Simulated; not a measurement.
# Tungsten, bcc: PBE0 at the PBE geometry

What levels does a hybrid functional give here? Spin polarisation is left out. The cell comes from an earlier PBE relaxation. Exact exchange is dear, so the k-mesh is coarse.

Method: DFT, plane waves (420 eV) with PBE-made PAW files, scalar-relativistic; functionals as named at each step.

### 1 The starting structure

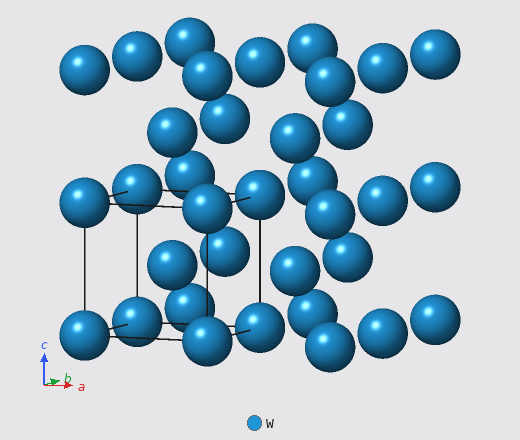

The structure, seen slightly off an axis (tungsten blue). 2×2×2 conventional cells are drawn; the run uses a primitive one. Any atoms on the faces are drawn again on the opposite ones.

Structure file:

```
W
1.0
    -1.59217    1.59217    1.59217
     1.59217   -1.59217    1.59217
     1.59217    1.59217   -1.59217
W
1
Direct
  0.00000 0.00000 0.00000
```

### 2 PBE0, coarse mesh

The run with PBE0.

input.yaml reads:

```yaml
crystal:
  lattice:
    - [-1.592172337, 1.592172337, 1.592172337]
    - [1.592172337, -1.592172337, 1.592172337]
    - [1.592172337, 1.592172337, -1.592172337]
  atoms:
    - { symbol: W, position: [0.0, 0.0, 0.0] }
hamiltonian:
  xc: pbe0
  pseudopotentials:
    kind: paw
    paw:
      W: "pseudopotentials/W.paw"
basis:
  ecutwfc: 420
  fft_grid_basis: typed
kpoints:
  mp_grid: { grid: [7, 7, 7], shift: [0, 0, 0] }
magnetization:
  spin_polarized: false
scf:
  occupations: { method: fermi_dirac, width: 0.1 }
```

The log of the run:

```text
Warning: RAYON_NUM_THREADS=4 ignored (pool sized by the plan → 4); use --threads N
Engine: dft, x86_64-unknown-linux-gnu
Pseudopotentials: kind: paw
Pseudopotential: W, paw, valence charge 14, recommended cutoff 420 eV (normal), <dir>
Functional definition: PBE0
  parameter a = 0.25
  parameter kappa = 0.804
  parameter beta = 0.06672455060314922
  exchange = (1 - a)*pbe_x(kappa = kappa, mu = beta*pi^2/3) + a*exact_x
  correlation = pbe_c(beta = beta)
Crystal: 1 atoms, lattice volume = 16.145 Å³
Basis set: ecut = 420 eV, 321 PW (Γ)
Bands: 11, of which v1, the nominal top of the filled ones, is band 7 counted from 1 (6 counted from 0)
Symmetry: 48 space group operations
Space group: Im-3m (ITA 229), of the structure as read, at distance tolerance 2.5e-5 Å
k-points: 20 of 343
Non-local potential: W, projectors of the file, l = 0: 3, l = 1: 2, l = 2: 2, l = 3: 1
PAW form: soft (Blöchl's): semilocal exchange-correlation on the pseudo side does not see the compensation charge
PAW frozen core: W, regenerated for the run's functional, and the local potential with it (the file was generated under x = pbe(κ = 0.804, μ = 0.2195149727645171), c = pbe(β = 0.06672455060314922))
PAW one-centre angular grid: W, 590 points (default); XC on 64 Gauss nodes
Initial density: superposition of atomic densities (neutral atoms: chi_scale 0, normalization atom), corrected by the library's trained network
Initial wavefunctions: pseudopotential atomic-orbital guess
Functional: x = pbe(κ = 0.804, μ = 0.2195149727645171), c = pbe(β = 0.06672455060314922), warm-up for x = 0.75 pbe(κ = 0.804, μ = 0.2195149727645171) + 0.25 exact, c = pbe(β = 0.06672455060314922)
SCF iter   1: F=—  HF=-10384.771561 eV  |F-HF|=—  |Δ(HF+E_count)|=         —  Δρ=4.72e-3  dr2=3.06e-3  ethr=1.77e-3  ⟨swp⟩=5.7  Hψ=841  notcnv=0
preconditioner: auto → none  [metal: Δε(μ)=0.173 eV  Ē_g=8.922 eV  σ=0.100 eV  W_gap=0.40  n_scr=0 (ndim 8)  ℏωp=22.6 eV  f_vac=0.000  D(μ)=0.97/eV (n_scr^D=12)]
iter 2 solved again at ethr=5.01e-7 eV; its pass at ethr=2.18e-5 eV (dr2=7.02e-5 eV) is discarded
SCF iter   2: F=—  HF=-10384.770194 eV  |F-HF|=—  |Δ(HF+E_count)|=   1.37e-3  Δρ=1.15e-3  dr2=6.88e-5  ethr=5.01e-7  ⟨swp⟩=2.1  Hψ=854  notcnv=0
SCF iter   3: F=—  HF=-10384.770203 eV  |F-HF|=—  |Δ(HF+E_count)|=   8.22e-6  Δρ=4.42e-4  dr2=9.60e-6  ethr=4.92e-7  ⟨swp⟩=3.0  Hψ=412  notcnv=0
SCF iter   4: F=—  HF=-10384.770209 eV  |F-HF|=—  |Δ(HF+E_count)|=   6.07e-6  Δρ=1.78e-5  dr2=1.22e-8  ethr=6.85e-8  ⟨swp⟩=2.0  Hψ=369  notcnv=0
SCF iter   5: F=—  HF=-10384.770209 eV  |F-HF|=—  |Δ(HF+E_count)|=   2.44e-8  Δρ=5.48e-6  dr2=2.30e-9  ethr=8.72e-11  ⟨swp⟩=3.5  Hψ=530  notcnv=0
SCF iter   6: F=-10384.770209 eV  HF=-10384.770209 eV  |F-HF|=5.46e-12  |Δ(HF+E_count)|=   1.04e-9  Δρ=5.07e-7  dr2=1.56e-11  ethr=1.64e-11  ⟨swp⟩=3.0  Hψ=487  notcnv=0
SCF 1 converged in 6 iterations: F = -10384.770209 eV  dr2 = 1.56e-11
Initial density: handed on by an earlier stage of this run
Initial wavefunctions: those handed on with the density
Functional: x = 0.75 pbe(κ = 0.804, μ = 0.2195149727645171) + 0.25 exact, c = pbe(β = 0.06672455060314922)
Frozen-core exchange: fock
iter 1 solved again at ethr=1.07e-4 eV; its pass at ethr=1.00e-1 eV (dr2=1.50e-2 eV) is discarded
SCF iter   1: F=—  HF=-10383.179188 eV  |F-HF|=—  |Δ(HF+E_count)|=         —  Δρ=1.00e-2  dr2=1.93e-2  ethr=1.07e-4  ⟨swp⟩=3.2  Hψ=929  notcnv=0
preconditioner: auto → none  [insulator: Δε(μ)=0.283 eV  Ē_g=10.900 eV  σ=0.100 eV  W_gap=0.59  n_scr=0 (ndim 8)  ℏωp=22.6 eV  f_vac=0.000  D(μ)=0.44/eV (n_scr^D=0)]
SCF iter   2: F=—  HF=-10383.171223 eV  |F-HF|=—  |Δ(HF+E_count)|=   7.97e-3  Δρ=2.97e-3  dr2=3.96e-3  ethr=1.07e-4  ⟨swp⟩=3.0  Hψ=486  notcnv=0
SCF iter   3: F=—  HF=-10383.170967 eV  |F-HF|=—  |Δ(HF+E_count)|=   2.56e-4  Δρ=9.43e-4  dr2=3.20e-3  ethr=5.19e-6  ⟨swp⟩=3.0  Hψ=470  notcnv=0
SCF iter   4: F=—  HF=-10383.170961 eV  |F-HF|=—  |Δ(HF+E_count)|=   6.00e-6  Δρ=1.14e-4  dr2=8.36e-7  ethr=2.63e-7  ⟨swp⟩=2.0  Hψ=375  notcnv=0
SCF iter   5: F=-10383.170961 eV  HF=-10383.170961 eV  |F-HF|=4.82e-8  |Δ(HF+E_count)|=   4.27e-7  Δρ=3.57e-5  dr2=6.46e-8  ethr=5.97e-9  ⟨swp⟩=3.1  Hψ=520  notcnv=0  defer=1
SCF 2 converged in 5 iterations: F = -10383.170961 eV  dr2 = 6.46e-8
hybrid outer 1: dexx = +1.055e-2 eV, tail = 6.51e-3 eV
Frozen-core exchange: fock
SCF iter   1: F=—  HF=-10383.184295 eV  |F-HF|=—  |Δ(HF+E_count)|=         —  Δρ=2.10e-3  dr2=1.48e-3  ethr=2.33e-4  ⟨swp⟩=2.0  Hψ=441  notcnv=0
preconditioner: auto → none  [metal: Δε(μ)=0.230 eV  Ē_g=10.885 eV  σ=0.100 eV  W_gap=0.43  n_scr=0 (ndim 8)  ℏωp=22.6 eV  f_vac=0.000  D(μ)=0.35/eV (n_scr^D=0)]
iter 2 solved again at ethr=1.68e-7 eV; its pass at ethr=2.34e-6 eV (dr2=2.35e-5 eV) is discarded
SCF iter   2: F=—  HF=-10383.184178 eV  |F-HF|=—  |Δ(HF+E_count)|=   1.16e-4  Δρ=6.81e-4  dr2=1.15e-3  ethr=1.68e-7  ⟨swp⟩=2.0  Hψ=786  notcnv=0
SCF iter   3: F=—  HF=-10383.186517 eV  |F-HF|=—  |Δ(HF+E_count)|=   2.34e-3  Δρ=1.13e-3  dr2=7.78e-4  ethr=1.68e-7  ⟨swp⟩=3.4  Hψ=486  notcnv=0
SCF iter   4: F=-10383.187866 eV  HF=-10383.187877 eV  |F-HF|=1.06e-5  |Δ(HF+E_count)|=   1.36e-3  Δρ=6.54e-4  dr2=1.29e-4  ethr=1.68e-7  ⟨swp⟩=2.5  Hψ=383  notcnv=0
SCF 3 stopped early in 4 iterations: F = -10383.187866 eV  dr2 = 1.29e-4
hybrid outer 2: dexx = +6.278e-3 eV, tail = 1.66e-2 eV, Δε = 3.84e-1 eV (about 7.75e-2 eV left of the loop's levels)
Frozen-core exchange: fock
SCF iter   1: F=—  HF=-10383.188107 eV  |F-HF|=—  |Δ(HF+E_count)|=         —  Δρ=2.68e-4  dr2=1.15e-5  ethr=9.38e-6  ⟨swp⟩=2.1  Hψ=443  notcnv=0
preconditioner: auto → none  [insulator: Δε(μ)=0.446 eV  Ē_g=10.891 eV  σ=0.100 eV  W_gap=0.74  n_scr=0 (ndim 8)  ℏωp=22.6 eV  f_vac=0.000  D(μ)=0.30/eV (n_scr^D=0)]
iter 2 solved again at ethr=2.21e-9 eV; its pass at ethr=3.12e-8 eV (dr2=3.10e-7 eV) is discarded
SCF iter   2: F=—  HF=-10383.188106 eV  |F-HF|=—  |Δ(HF+E_count)|=   1.55e-6  Δρ=7.42e-5  dr2=7.16e-6  ethr=2.21e-9  ⟨swp⟩=2.0  Hψ=743  notcnv=0
SCF iter   3: F=—  HF=-10383.188205 eV  |F-HF|=—  |Δ(HF+E_count)|=   9.96e-5  Δρ=5.80e-5  dr2=4.87e-7  ethr=2.21e-9  ⟨swp⟩=3.0  Hψ=472  notcnv=0
SCF iter   4: F=—  HF=-10383.188205 eV  |F-HF|=—  |Δ(HF+E_count)|=   7.18e-8  Δρ=2.65e-6  dr2=2.80e-7  ethr=1.37e-9  ⟨swp⟩=2.0  Hψ=374  notcnv=0
SCF iter   5: F=—  HF=-10383.188207 eV  |F-HF|=—  |Δ(HF+E_count)|=   1.31e-6  Δρ=1.72e-5  dr2=4.00e-8  ethr=2.09e-12  ⟨swp⟩=4.2  Hψ=710  notcnv=0
SCF iter   6: F=—  HF=-10383.188207 eV  |F-HF|=—  |Δ(HF+E_count)|=   6.32e-9  Δρ=1.12e-7  dr2=2.16e-8  ethr=2.09e-12  ⟨swp⟩=3.1  Hψ=517  notcnv=0
Mixer restart at iter 6: flushing history
SCF iter   7: F=—  HF=-10383.188207 eV  |F-HF|=—  |Δ(HF+E_count)|=   8.91e-8  Δρ=5.22e-6  dr2=3.49e-9  ethr=1.00e-12  ⟨swp⟩=3.8  Hψ=540  notcnv=0
SCF iter   8: F=-10383.188207 eV  HF=-10383.188207 eV  |F-HF|=7.09e-11  |Δ(HF+E_count)|=   6.77e-9  Δρ=1.80e-6  dr2=3.17e-10  ethr=1.00e-12  ⟨swp⟩=3.2  Hψ=484  notcnv=0
SCF 4 converged in 8 iterations: F = -10383.188207 eV  dr2 = 3.17e-10
hybrid outer 3: dexx = +3.361e-5 eV, tail = 2.59e-4 eV, Δε = 9.70e-2 eV (about 1.12e-3 eV left of the loop's levels)
Frozen-core exchange: fock
SCF iter   1: F=—  HF=-10383.188207 eV  |F-HF|=—  |Δ(HF+E_count)|=         —  Δρ=2.76e-6  dr2=2.44e-10  ethr=7.14e-9  ⟨swp⟩=2.8  Hψ=457  notcnv=0
preconditioner: auto → none  [insulator: Δε(μ)=0.439 eV  Ē_g=10.892 eV  σ=0.100 eV  W_gap=0.74  n_scr=0 (ndim 8)  ℏωp=22.6 eV  f_vac=0.000  D(μ)=0.30/eV (n_scr^D=0)]
SCF iter   2: F=-10383.188207 eV  HF=-10383.188207 eV  |F-HF|=2.00e-11  |Δ(HF+E_count)|=  1.27e-11  Δρ=1.41e-6  dr2=6.06e-11  ethr=1.72e-12  ⟨swp⟩=3.0  Hψ=472  notcnv=0  defer=1
SCF 5 converged in 2 iterations: F = -10383.188207 eV  dr2 = 6.06e-11
hybrid outer 4: dexx = +1.212e-10 eV, tail = 1.36e-10 eV, Δε = 4.99e-5 eV (about 1.17e-5 eV left of the loop's levels)
hybrid SCF converged: 4 outer / 19 inner (+6 warm-up), last move |dexx| = 1.21e-10 eV, tail = 1.36e-10 eV
Stability not checked: this state was not tested for a lower state beside it, because the functional holds exact exchange (a hybrid, or Hartree-Fock), whose exchange loop this test does not read (fock_operator; see scf.lower_state_search)
Free energy (F): -10383.188207 eV
Frozen-core exchange: fock
Harris-Foulkes:  -10383.188207 eV  (|F-HF|=2.00e-11)
Internal energy: -10383.178013 eV  (E = F + TS)
E sigma→0 (E₀):  -10383.183110 eV
Entropy (-TS):   -0.010193 eV (-10.193 meV/atom)
Fermi energy:    22.217057 eV
--- Per-component energies (eV) ---
  E_band       = -121.419030
  E_kinetic    = 448.111558
  E_local      = -605.212502  (includes V_loc(G=0)·N_el)
  E_nonlocal   = 0.799193
  E_hartree    = 215.371541
  E_xc         = -205.432426
  E_vxc        = -183.984243  (∫ρ·V_xc dr)
  E_exx        = -46.195102  (= α·E_x^exact, valence–valence)
  E_paw        = -8574.927425  (= ΣΔE_a)
  E_vpaw       = -119.485863  (= ΣTr[D̂ρ^β])
  E_aug_tail   = -0.000062  (compensation charges beyond the density's cutoff)
  E_ewald      = -1612.752491
  E_core_change = -2.940297  (= ΣΔE_core)
  E_smearing   = -0.010193  (= −TS)
  E_closure    = 0.000000  (closes the sum)
  Σ components = -10383.188207   (vs F -10383.188207, Δ=-1.82e-12)
--- Band table (eV; the first three rows and the last of 20) ---
  k-point 0: bands = ["-56.5044", "-18.6236", "-18.6236", "-18.6236", "10.7808", "20.1714", "20.1714", "20.1714", "25.4870", "25.4870"]
  k-point 1: bands = ["-56.4766", "-18.9080", "-18.7108", "-18.6211", "11.8078", "19.5698", "20.0095", "21.4081", "24.7205", "25.4736"]
  k-point 2: bands = ["-56.4136", "-19.5186", "-18.8999", "-18.6159", "13.9291", "18.4267", "19.5520", "24.8110", "24.9483", "25.6981"]
  k-point 19: bands = ["-56.2558", "-19.5880", "-19.5352", "-19.5352", "15.5551", "15.6504", "26.2787", "26.2787", "27.6091", "29.7174"]
  guard bands above this table: 1 of the run's 11 bands, where the rule asks 2: the bands that hold charge and the lowest empty level above them stay in the table. The solve was not asked for them (output.publish_guard_bands: true or output.eigenvalues: true publishes all)
```

Run time: 4.5 s. Hardware: 4 threads of an x86-64 CPU, shared host; peak memory 0.75 GiB.

### 3 Outcome

| quantity | value |
| --- | --- |
| PBE0: gap | none (levels filled in part) |
| PBE0: SCF cycles, exchange loops | 25, 4 |

**Reading.** PBE0 leaves levels at the Fermi energy filled in part. The exchange operator of PBE0 was renewed in 4 outer loops.
